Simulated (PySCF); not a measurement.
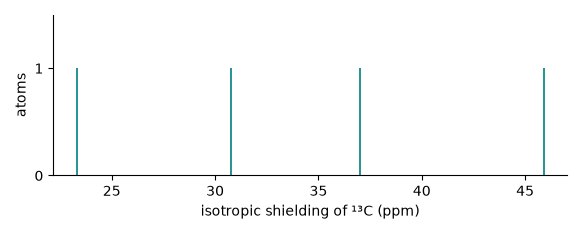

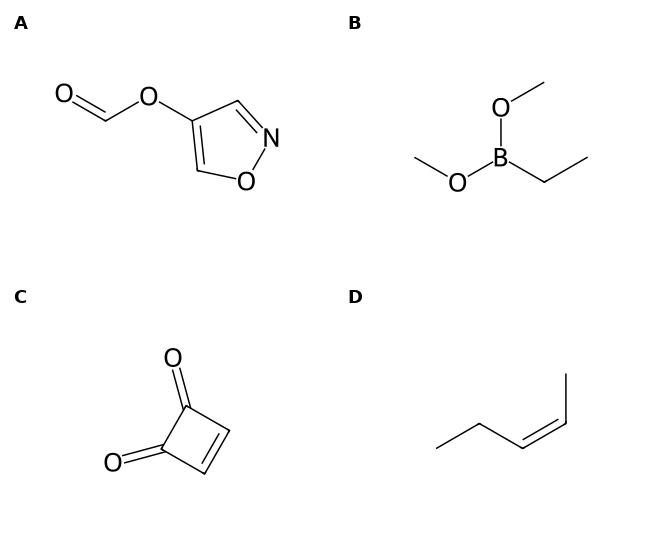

The sticks are computed shieldings of one of the molecules, for one fixed geometry (PBE0-D3(BJ)/def2-SVP) without averaging over rotations. Low shielding means a high chemical shift. Method: GIAO PBE0/pcSseg-1 NMR shielding, non-relativistic, IEF-PCM benzene (PySCF 2.14.0).

Question: Which molecule gives this pattern?

Answer: A, `O=COc1cnoc1`. Its 4 C atoms give lines at 23.3, 30.8, 37.0, 45.9 ppm.

Time and hardware: 4 timed runs behind this (PBE0/pcSseg-1 NMR shielding; inputs of 8 to 18 atoms) took 6.2 to 18 s of wall time each, on one thread (processor not recorded).
